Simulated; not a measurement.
# Ga₂S₃ and In₂S₃: how the bands change down the column

Ga₂S₃ and In₂S₃ in single layers of one structure, both computed with LDA. They differ in one element alone, Ga and In, which stand in one column of the periodic table. Each panel has its zero at its own valence-band top.

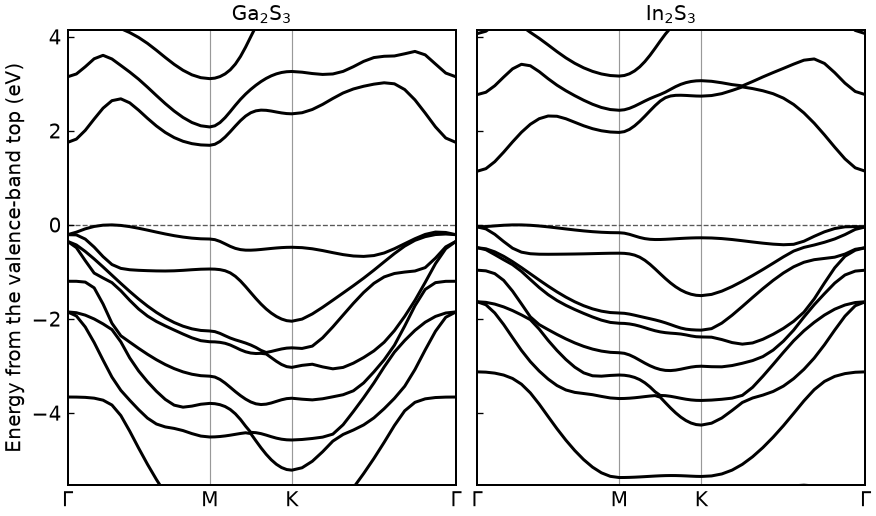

| compound | a (Å) | gap on the path (eV) | kind | valence top | conduction bottom |
| --- | --- | --- | --- | --- | --- |
| Ga₂S₃ | 3.55 | 1.69 | indirect | between Γ and M (about 31 % of the way from Γ) | M |
| In₂S₃ | 3.82 | 1.14 | indirect | between Γ and M (about 25 % of the way from Γ) | Γ |

From Ga₂S₃ to In₂S₃ the gap falls, from 1.69 to 1.14 eV. Both gaps are indirect on this path. Spin–orbit coupling is left out, which matters most for the heaviest of them.

Run times and hardware (SCF, bands and DOS, LDA, 5 atoms, cutoff 420 eV), on shared hosts:

| formula | k-mesh | hardware | wall time |
| --- | --- | --- | --- |
| Ga2S3 | 18×18×1 | 4 threads of Arm Neoverse V2 | 19 s |
| In2S3 | 12×12×1 | 4 threads of Arm Neoverse V1 | 21 s |
